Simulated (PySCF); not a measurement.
# CH₁₁NOSi₃: a tour of settings

Aim: see how CH₁₁NOSi₃ (`C[Si@@H](N)[SiH2]O[SiH3]`) answers to the choice of functional, basis, grid and SCF options.

Programs: PySCF 2.14.0, with density-fitted response routines of our own. Each step states its level of theory. These are calculated values for one molecule, in the gas phase or a continuum, unless marked as measured. Atoms count from 0, in the outputs and in this text.

## 1. The starting structure

17 atoms, charge 0, multiplicity 1; geometry from: GFN2-xTB.

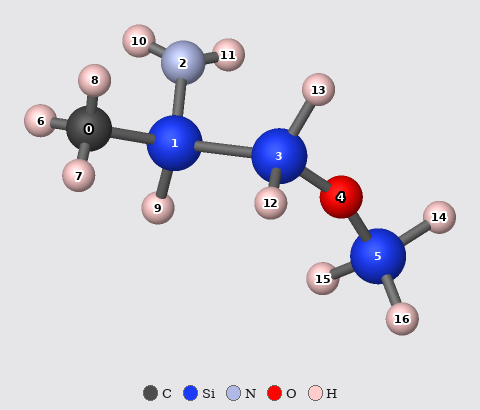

As it starts; carbon dark grey, silicon blue, nitrogen light blue, oxygen red, hydrogen pink, atoms numbered.

## 2. Shielding tensors: KT3/pcSseg-1

What the job is given:

```
{"job": {"kind": "nmr", "xc": "KT3", "basis": "pcSseg-1", "pop": false}, "charge": 0, "multiplicity": 1}
C     -2.354290    -1.502424    -0.010846
Si    -1.013107    -0.159963    -0.118287
N     -1.837298     1.310336     0.273096
Si     0.657361    -0.455564     1.435438
O      1.969227     0.369004     0.924372
Si     3.135324     0.901990    -0.052864
H     -3.149937    -1.327323    -0.728215
H     -1.944791    -2.487073    -0.213570
H     -2.805403    -1.531961     0.976127
H     -0.536312    -0.184894    -1.528637
H     -2.726747     1.517574    -0.153241
H     -1.306899     2.158794     0.387940
H      1.109510    -1.846813     1.593898
H      0.464771     0.093602     2.783095
H      3.537406     2.190208     0.507076
H      2.577121     1.047070    -1.398999
H      4.217065    -0.080534    -0.036832
```

With the program's defaults for keys left out, this is: GIAO KT3/pcSseg-1 NMR shielding, non-relativistic, gas phase.

Run with:

```sh
OMP_NUM_THREADS=1 python probes_run.py task.json out
```

The driver reads the jobs from task.json and runs them one after another.

Output:

```text
coarse grid: 14928 points
cycle   1  E = -1052.2828932480  dE =  3.955e-01  |g| = 1.092e+00  |ddm| = 3.704e+00
cycle   2  E = -1051.2624372133  dE =  1.020e+00  |g| = 2.371e+00  |ddm| = 4.140e+00
cycle   3  E = -1052.5012938384  dE = -1.239e+00  |g| = 3.019e-01  |ddm| = 3.623e+00
cycle   4  E = -1052.5170042733  dE = -1.571e-02  |g| = 1.749e-01  |ddm| = 4.855e-01
cycle   5  E = -1052.5239441100  dE = -6.940e-03  |g| = 2.895e-02  |ddm| = 1.964e-01
cycle   6  E = -1052.5241260903  dE = -1.820e-04  |g| = 1.619e-02  |ddm| = 5.801e-02
cycle   7  E = -1052.5241894657  dE = -6.338e-05  |g| = 2.505e-03  |ddm| = 1.786e-02
cycle   8  E = -1052.5241910426  dE = -1.577e-06  |g| = 6.844e-04  |ddm| = 3.910e-03
final grid: 128280 points
cycle   9  E = -1052.6067589373  dE = -1.592e-04  |g| = 2.550e-02  |ddm| = 3.661e-02
cycle  10  E = -1052.6065398819  dE =  2.191e-04  |g| = 4.103e-02  |ddm| = 4.893e-02
cycle  11  E = -1052.6068300510  dE = -2.902e-04  |g| = 7.668e-03  |ddm| = 3.982e-02
cycle  12  E = -1052.6068400591  dE = -1.001e-05  |g| = 1.147e-03  |ddm| = 7.980e-03
cycle  13  E = -1052.6068404428  dE = -3.837e-07  |g| = 1.825e-04  |ddm| = 1.461e-03
cycle  14  E = -1052.6068404503  dE = -7.502e-09  |g| = 6.053e-05  |ddm| = 2.960e-04
cycle  15  E = -1052.6068404512  dE = -8.963e-10  |g| = 2.130e-05  |ddm| = 9.230e-05
converged SCF energy = -1052.6068404512

GIAO shielding tensors (ppm)
atom      isotropic    diamagn.    paramagn.     s11        s22        s33       span
  0 C      187.495     252.560     -65.065    176.588    190.257    195.640     19.052
  1 Si     397.102     883.873    -486.771    363.742    383.833    443.732     79.990
  2 N      256.846     317.347     -60.502    221.528    255.171    293.837     72.309
  3 Si     390.043     882.556    -492.513    329.816    369.010    471.303    141.486
  4 O      342.388     399.957     -57.570    233.912    391.782    401.470    167.558
  5 Si     411.324     882.718    -471.394    371.005    377.936    485.029    114.024
  6 H       31.375      30.013       1.362     27.384     29.042     37.698     10.314
  7 H       31.832      31.278       0.554     27.560     29.043     38.894     11.333
  8 H       31.634      30.370       1.264     27.859     29.126     37.917     10.058
  9 H       26.018      32.645      -6.628     23.515     23.860     30.678      7.163
 10 H       31.857      31.171       0.686     24.062     28.960     42.550     18.488
 11 H       31.712      33.327      -1.615     23.758     28.650     42.728     18.971
 12 H       26.275      30.405      -4.130     22.479     25.947     30.399      7.920
 13 H       26.159      29.859      -3.699     22.642     25.554     30.282      7.640
 14 H       26.747      29.214      -2.467     23.314     25.034     31.892      8.578
 15 H       26.628      31.698      -5.070     23.060     25.892     30.932      7.872
 16 H       26.734      29.037      -2.303     23.433     24.904     31.864      8.431
```

Run time: 31 s. Hardware: 1 thread of Arm Neoverse V1, shared host; peak memory 0.65 GiB.

The references, computed at this level on geometries of the same kind, shield at (ppm): ¹H TMS 31.76, ¹³C TMS 184.7, ²⁹Si TMS 361.7, ¹⁵N NH3 264.4, ¹⁷O H2O 330.8. Their shielding less the atom's gives the shift. The references are single molecules in the gas phase, so shifts against H2O, NH3, PH3, H3PO4 or CFCl3 are not on the usual liquid scales and can be off by tens of ppm. Atoms listed in one row are averaged.

```tsv
atoms	environment	σ (ppm)	δ (ppm)
C0	methyl carbon bonded to Si	187.5	-2.8
H9	hydrogen on a silicon bonded to C, N, Si	26.02	5.74
H13	hydrogen on a silicon bonded to O, Si	26.16	5.60
H12	hydrogen on a silicon bonded to O, Si	26.27	5.49
H14, H15, H16	hydrogen on a silicon bonded to O	26.70	5.06
H6, H7, H8	hydrogen on a methyl carbon bonded to Si	31.61	0.15
H10, H11	hydrogen on a nitrogen bonded to Si	31.78	-0.02
Si3	silicon bonded to O, Si, 2 H	390.0	-28.4
Si1	silicon bonded to C, N, Si, H	397.1	-35.4
Si5	silicon bonded to O, 3 H	411.3	-49.7
N2	nitrogen bonded to Si, 2 H	256.8	7.5
O4	oxygen bonded to 2 Si	342.4	-11.6
```

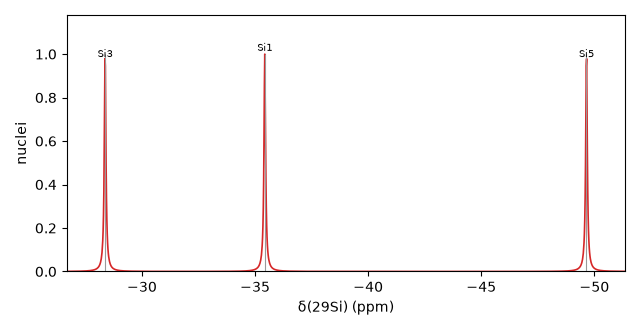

²⁹Si lines at the computed shifts, without couplings. Lines are broadened to a width of 0.09 ppm (Lorentzian).

## 3. Shielding tensors: CAM-B3LYP/ANO-RCC-VDZP

The job, as its differences from that of step 2:

```diff
@@ -1,2 +1,2 @@
-{"job": {"kind": "nmr", "xc": "KT3", "basis": "pcSseg-1", "pop": false}, "charge": 0, "multiplicity": 1}
+{"job": {"kind": "nmr", "xc": "CAM-B3LYP", "basis": "ANO-RCC-VDZP", "pop": true, "grid": 4, "scf": {"damp": 0.3}}, "charge": 0, "multiplicity": 1}
 C     -2.354290    -1.502424    -0.010846
```

With the program's defaults for keys left out, this is: GIAO CAM-B3LYP/ANO-RCC-VDZP NMR shielding, non-relativistic, gas phase.

Output:

```text
damping 0.30 in the first 6 cycles
final grid: 344288 points
cycle   1  E = -1042.7484790159  dE =  4.320e-01  |g| = 8.875e-01  |ddm| = 5.176e+00
cycle   2  E = -1042.8365221057  dE = -8.804e-02  |g| = 6.211e-01  |ddm| = 1.003e+00
cycle   3  E = -1042.8754667271  dE = -3.894e-02  |g| = 4.331e-01  |ddm| = 6.539e-01
cycle   4  E = -1042.8930957424  dE = -1.763e-02  |g| = 3.044e-01  |ddm| = 4.443e-01
cycle   5  E = -1042.9017203708  dE = -8.625e-03  |g| = 2.139e-01  |ddm| = 3.105e-01
cycle   6  E = -1042.8923851976  dE =  9.335e-03  |g| = 3.116e-01  |ddm| = 3.161e-01
cycle   7  E = -1042.8757341917  dE =  1.665e-02  |g| = 4.368e-01  |ddm| = 4.385e-01
cycle   8  E = -1042.9099693043  dE = -3.424e-02  |g| = 4.948e-03  |ddm| = 2.489e-01
cycle   9  E = -1042.9099716191  dE = -2.315e-06  |g| = 3.849e-03  |ddm| = 6.927e-03
cycle  10  E = -1042.9099746916  dE = -3.072e-06  |g| = 2.145e-04  |ddm| = 2.967e-03
cycle  11  E = -1042.9099747048  dE = -1.315e-08  |g| = 1.115e-04  |ddm| = 4.191e-04
cycle  12  E = -1042.9099747079  dE = -3.128e-09  |g| = 2.734e-05  |ddm| = 1.206e-04
cycle  13  E = -1042.9099747081  dE = -2.215e-10  |g| = 4.155e-06  |ddm| = 3.662e-05
converged SCF energy = -1042.9099747081

GIAO shielding tensors (ppm)
atom      isotropic    diamagn.    paramagn.     s11        s22        s33       span
  0 C      191.148     235.713     -44.565    178.824    194.946    199.675     20.851
  1 Si     433.188     890.688    -457.500    397.672    427.702    474.190     76.518
  2 N      257.792     303.806     -46.014    226.525    264.736    282.115     55.589
  3 Si     434.461     890.496    -456.035    376.179    417.279    509.926    133.747
  4 O      325.665     375.286     -49.621    260.298    355.045    361.651    101.353
  5 Si     462.709     889.416    -426.707    424.532    427.403    536.192    111.660
  6 H       31.500      28.316       3.184     27.624     29.141     37.734     10.109
  7 H       31.915      29.211       2.704     27.669     29.096     38.982     11.313
  8 H       31.755      28.439       3.316     28.126     29.234     37.905      9.779
  9 H       26.234      33.622      -7.387     23.588     24.257     30.857      7.269
 10 H       31.809      31.096       0.713     24.173     28.566     42.689     18.516
 11 H       31.770      32.618      -0.848     23.972     28.300     43.038     19.066
 12 H       26.474      31.392      -4.918     22.773     26.285     30.363      7.589
 13 H       26.401      30.869      -4.469     23.009     25.842     30.350      7.341
 14 H       26.759      30.023      -3.264     23.434     25.139     31.703      8.268
 15 H       26.637      32.598      -5.961     23.055     26.044     30.813      7.758
 16 H       26.755      29.819      -3.064     23.465     25.107     31.691      8.226
```

Wall time 99 s (1 thread of Arm Neoverse V1, shared host); peak memory 0.85 GiB.

This run: δ C0 -2.3, Si1 -41.8, Si3 -43.0, Si5 -71.3, H9 5.59, H13 5.42 ppm.

## 4. Indirect couplings: PBE0/pcseg-1

The job, as its differences from that of step 3:

```diff
@@ -1,2 +1,2 @@
-{"job": {"kind": "nmr", "xc": "CAM-B3LYP", "basis": "ANO-RCC-VDZP", "pop": true, "grid": 4, "scf": {"damp": 0.3}}, "charge": 0, "multiplicity": 1}
+{"job": {"kind": "j", "xc": "PBE0", "basis": "pcseg-1", "grid": 4}, "charge": 0, "multiplicity": 1}
 C     -2.354290    -1.502424    -0.010846
```

Method: PBE0/pcseg-1 indirect spin-spin coupling, non-relativistic, gas phase.

Output:

```text
coarse grid: 14928 points
cycle   1  E = -1042.4566244090  dE =  3.470e-01  |g| = 8.041e-01  |ddm| = 4.042e+00
cycle   2  E = -1042.2550203558  dE =  2.016e-01  |g| = 1.286e+00  |ddm| = 1.979e+00
cycle   3  E = -1042.5838831569  dE = -3.289e-01  |g| = 1.110e-01  |ddm| = 1.347e+00
cycle   4  E = -1042.5860994415  dE = -2.216e-03  |g| = 4.856e-02  |ddm| = 1.487e-01
cycle   5  E = -1042.5866564818  dE = -5.570e-04  |g| = 7.837e-03  |ddm| = 5.588e-02
cycle   6  E = -1042.5866699645  dE = -1.348e-05  |g| = 3.047e-03  |ddm| = 1.236e-02
cycle   7  E = -1042.5866721616  dE = -2.197e-06  |g| = 3.207e-04  |ddm| = 3.150e-03
final grid: 344288 points
cycle   8  E = -1042.6261969193  dE = -9.682e-06  |g| = 8.819e-03  |ddm| = 1.726e-02
cycle   9  E = -1042.6261778839  dE =  1.904e-05  |g| = 1.312e-02  |ddm| = 2.012e-02
cycle  10  E = -1042.6262133909  dE = -3.551e-05  |g| = 9.326e-04  |ddm| = 1.231e-02
cycle  11  E = -1042.6262135828  dE = -1.919e-07  |g| = 1.233e-04  |ddm| = 9.259e-04
cycle  12  E = -1042.6262135860  dE = -3.153e-09  |g| = 5.690e-05  |ddm| = 2.194e-04
cycle  13  E = -1042.6262135867  dE = -6.953e-10  |g| = 1.860e-05  |ddm| = 6.661e-05
converged SCF energy = -1042.6262135867

Indirect spin-spin couplings (Hz)
  i      j    bonds     total        FC       PSO       DSO        SD
  0 C    1 Si   1    -56.575   -56.542     1.648    -0.093    -1.589
  0 C    2 N    2     -2.698    -2.761     0.056     0.003     0.003
  0 C    3 Si   2     -4.838    -4.942     0.030     0.001     0.073
  0 C    4 O    3     -1.329    -1.380     0.022     0.029         -
  0 C    6 H    1    128.578   126.537     1.376     0.665         -
  0 C    7 H    1    125.702   123.636     1.407     0.659         -
  0 C    8 H    1    127.298   125.282     1.343     0.673         -
  0 C    9 H    2      5.174     5.338    -0.038    -0.127         -
  0 C   10 H    3      0.839     0.784     0.035     0.020         -
  0 C   11 H    3      5.790     6.034     0.270    -0.513         -
  0 C   12 H    3     -0.721    -0.743     0.003     0.019         -
  0 C   13 H    3     -0.108    -0.002     0.031    -0.136         -
  1 Si   2 N    1     14.690    16.389    -2.107     0.040     0.369
  1 Si   3 Si   1    128.123   125.889    -1.030     0.062     3.202
  1 Si   4 O    2      3.878     3.646     0.008     0.008     0.216
  1 Si   5 Si   3     -0.056    -0.053     0.009    -0.007    -0.005
  1 Si   6 H    2      6.056     5.783     0.337     0.081    -0.145
  1 Si   7 H    2      2.400     2.414     0.140     0.067    -0.220
  1 Si   8 H    2      6.193     5.984     0.297     0.068    -0.156
  1 Si   9 H    1   -186.525  -186.787     1.151    -0.388    -0.500
  1 Si  10 H    2      0.955    -0.045     0.744     0.321    -0.065
  1 Si  11 H    2     -1.527    -2.268     0.615     0.297    -0.171
  1 Si  12 H    2    -17.796   -17.738    -0.080     0.100    -0.078
  1 Si  13 H    2    -10.881   -10.891    -0.064     0.140    -0.065
  1 Si  14 H    4      0.159     0.088    -0.058     0.107     0.022
  1 Si  15 H    4     -0.211    -0.142     0.014    -0.117     0.034
  2 N    3 Si   2      5.958     5.957     0.002     0.001    -0.001
  2 N    4 O    3      0.019     0.031     0.000    -0.000    -0.012
  2 N    6 H    3     -0.368    -0.335    -0.051     0.004     0.014
  2 N    7 H    3     -4.398    -4.507    -0.065     0.173     0.002
  2 N    8 H    3     -0.168    -0.152    -0.002    -0.011    -0.003
  2 N    9 H    2     -1.806    -1.882    -0.040     0.118    -0.002
  2 N   10 H    1    -72.329   -68.903    -2.757    -0.322    -0.346
  2 N   11 H    1    -71.590   -68.113    -2.804    -0.326    -0.348
  2 N   12 H    3     -4.089    -4.202    -0.027     0.143    -0.002
  2 N   13 H    3      0.407     0.421     0.000    -0.019     0.005
  3 Si   4 O    1     -6.752    -3.220    -3.982     0.074     0.375
  3 Si   5 Si   2     -6.454    -6.182    -0.489    -0.059     0.276
  3 Si   6 H    3     -9.579    -9.555    -0.201     0.215    -0.038
  3 Si   7 H    3     -0.074    -0.002    -0.078    -0.026     0.033
  3 Si   8 H    3     -0.578    -0.447    -0.115    -0.041     0.026
  3 Si   9 H    2    -17.312   -17.316    -0.026     0.100    -0.069
  3 Si  10 H    3     -8.393    -8.463    -0.206     0.295    -0.018
  3 Si  11 H    3      0.138     0.046     0.036    -0.033     0.089
  3 Si  12 H    1   -185.283  -185.751     1.433    -0.369    -0.596
  3 Si  13 H    1   -206.633  -207.168     1.545    -0.369    -0.640
  3 Si  14 H    3     -2.374    -2.498    -0.054     0.253    -0.075
  3 Si  15 H    3      0.341     0.239    -0.002     0.133    -0.029
  3 Si  16 H    3     -0.008    -0.122    -0.025     0.184    -0.045
  4 O    5 Si   1     -0.699     4.083    -5.030     0.063     0.185
  4 O    6 H    4     -0.768    -0.846    -0.052     0.129         -
  4 O    7 H    4      0.198     0.138    -0.019     0.078         -
  4 O    8 H    4      0.207     0.120    -0.025     0.113         -
  4 O    9 H    3      0.612     0.673    -0.011    -0.050         -
  4 O   12 H    2     -4.913    -4.853    -0.118     0.058         -
  4 O   13 H    2     -8.451    -8.397    -0.069     0.015         -
  4 O   14 H    2     -9.198    -9.233    -0.043     0.078         -
  4 O   15 H    2     -4.644    -4.695    -0.059     0.111         -
  4 O   16 H    2     -6.172    -6.213    -0.071     0.113         -
  5 Si   9 H    4     -0.324    -0.332     0.038    -0.052     0.022
  5 Si  12 H    3      0.239     0.118    -0.020     0.177    -0.036
  5 Si  13 H    3     -2.762    -2.876    -0.078     0.267    -0.075
  5 Si  14 H    1   -214.806  -215.132     1.258    -0.262    -0.670
  5 Si  15 H    1   -201.520  -201.728     1.119    -0.276    -0.635
  5 Si  16 H    1   -210.403  -210.671     1.195    -0.260    -0.667
  6 H    7 H    2    -13.601   -13.434     2.288    -2.454         -
  6 H    8 H    2    -12.897   -12.740     2.256    -2.413         -
  6 H    9 H    3      1.447     1.482     0.093    -0.127         -
  6 H   10 H    4      0.447     0.006    -0.559     0.999         -
  6 H   11 H    4     -0.975    -0.324     1.069    -1.719         -
  6 H   12 H    4     -0.948    -0.547     0.526    -0.927         -
  6 H   14 H    6     -0.362     0.032     0.289    -0.683         -
  6 H   16 H    6     -0.310     0.041     0.275    -0.626         -
  7 H    8 H    2    -13.153   -13.005     2.277    -2.424         -
  7 H    9 H    3     -0.197    -0.131     0.160    -0.226         -
  7 H   10 H    4     -0.731    -0.144     0.860    -1.447         -
  7 H   11 H    4      1.495     2.411     1.092    -2.008         -
  7 H   12 H    4      0.474     0.073    -0.311     0.712         -
  7 H   13 H    4     -0.260     0.233     0.265    -0.759         -
  7 H   14 H    6     -0.431     0.004     0.256    -0.692         -
  7 H   16 H    6     -0.195    -0.000     0.086    -0.281         -
  8 H    9 H    3      6.126     7.347     0.969    -2.190         -
  8 H   11 H    4     -0.935    -0.334     0.965    -1.566         -
  8 H   14 H    6     -0.384     0.010     0.263    -0.657         -
  8 H   15 H    6     -0.289     0.033     0.274    -0.596         -
  8 H   16 H    6     -0.355     0.008     0.254    -0.617         -
  9 H   10 H    3     -1.759    -1.213     0.497    -1.043         -
  9 H   11 H    3     -1.633    -1.065     0.540    -1.108         -
  9 H   12 H    3     -0.690    -0.191     0.176    -0.676         -
  9 H   13 H    3      4.712     6.039     0.471    -1.797         -
  9 H   14 H    5     -0.347     0.008     0.171    -0.526         -
  9 H   15 H    5      1.384     0.458    -0.523     1.450         -
  9 H   16 H    5     -0.182     0.030     0.098    -0.310         -
 10 H   11 H    2     -6.490    -6.589     4.672    -4.573         -
 10 H   12 H    4      2.441     3.334     0.664    -1.557         -
 10 H   13 H    4     -0.926    -0.505     0.694    -1.115         -
 10 H   14 H    6     -0.282     0.001     0.371    -0.654         -
 10 H   16 H    6     -0.529    -0.001     0.439    -0.967         -
 11 H   12 H    4     -1.093    -0.097     0.452    -1.449         -
 11 H   13 H    4      0.280     0.070    -0.145     0.355         -
 11 H   14 H    6      0.157    -0.002    -0.259     0.418         -
 11 H   15 H    6      0.270     0.003    -0.278     0.545         -
 11 H   16 H    6     -0.494     0.001     0.192    -0.687         -
 12 H   13 H    2      1.371     2.546     0.377    -1.552         -
 12 H   14 H    4     -0.592     0.241     0.516    -1.349         -
 12 H   15 H    4     -0.535    -0.024     0.313    -0.824         -
 12 H   16 H    4      0.467     0.361    -0.001     0.107         -
 13 H   14 H    4     -0.263    -0.052     0.225    -0.436         -
 13 H   15 H    4     -0.646     0.205     0.511    -1.362         -
 13 H   16 H    4     -0.606     0.042     0.434    -1.083         -
 14 H   15 H    2      6.997     8.650     0.528    -2.182         -
 14 H   16 H    2      7.327     9.077     0.568    -2.318         -
 15 H   16 H    2      7.277     8.881     0.523    -2.127         -
```

It took 46 s on 1 thread of Arm Neoverse V1, shared host; peak memory 0.85 GiB.

This basis has no tight s functions, so the Fermi-contact terms are rough.

Beyond four bonds or across contacts, the largest of 1 Hz or more: H9–H15 1.4 Hz.

A choice of the couplings up to four bonds, sorted by the number of bonds, with means over like pairs; isotopes 13C, 1H, 15N, 17O, 29Si:

```tsv
pair	bonds	J (Hz)	Fermi contact (Hz)	dihedral (°)
Si5–H14	1	-208.9	-209.2	–
Si3–H13	1	-206.6	-207.2	–
Si1–H9	1	-186.5	-186.8	–
Si3–H12	1	-185.3	-185.8	–
Si1–Si3	1	128.1	125.9	–
C0–H6	1	127.2	125.2	–
N2–H10	1	-72.0	-68.5	–
C0–Si1	1	-56.6	-56.5	–
Si1–N2	1	14.7	16.4	–
Si1–H12	2	-17.8	-17.7	–
Si3–H9	2	-17.3	-17.3	–
H6–H7	2	-13.2	-13.1	–
Si1–H13	2	-10.9	-10.9	–
O4–H13	2	-8.5	-8.4	–
H14–H15	2	7.2	8.9	–
O4–H14	2	-6.7	-6.7	–
H10–H11	2	-6.5	-6.6	–
Si3–Si5	2	-6.5	-6.2	–
H9–H13	3	4.7	6.0	154
Si3–H10	3	-4.1	-4.2	–
N2–H12	3	-4.1	-4.2	157
Si3–H6	3	-3.4	-3.3	–
C0–H10	3	3.3	3.4	–
Si5–H13	3	-2.8	-2.9	-174
H6–H9	3	2.5	2.9	–
H9–H10	3	-1.7	-1.1	68
N2–H6	3	-1.6	-1.7	–
```

Means hide unlike values in this fixed geometry: O4–H14 from -9.2 to -4.6 Hz; Si3–H10 from -8.4 to 0.1 Hz; Si3–H6 from -9.6 to -0.1 Hz. They hold only if the pairs exchange fast.

The spin-dipole term was solved for some atoms only; pairs without it lack that part.

The response was solved for the nuclei of C, H, N, Si alone, so couplings that need other nuclei can be missing.

Quadrupole couplings from the field gradients of the same density:

```tsv
atom	isotope	eQq/h (MHz)	η
O4	17O	-6.346	0.03
N2	14N	-4.518	0.32
```

Joined with the shifts from before (KT3/pcSseg-1, unscaled), the couplings predict the line list below for 300 MHz.

¹H NMR δ 5.74 (dq, J = 4.7, 2.5 Hz, 1H), 5.60 (dd, J = 4.7, 1.4 Hz, 1H), 5.49 (d, J = 1.4 Hz, 1H), 5.06 (s, 3H), 0.15 (d, J = 2.5 Hz, 3H), -0.02 (br s, 2H).

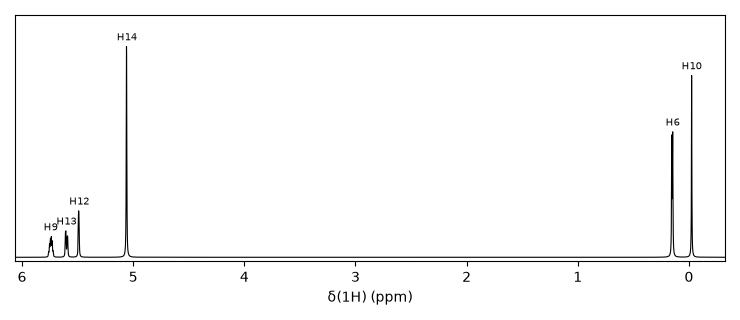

Simulated proton spectrum at 300 MHz, by exact diagonalisation of each spin system; lines 1.2 Hz wide, exchangeable protons uncoupled.

(Continued in part 2 of 3.)
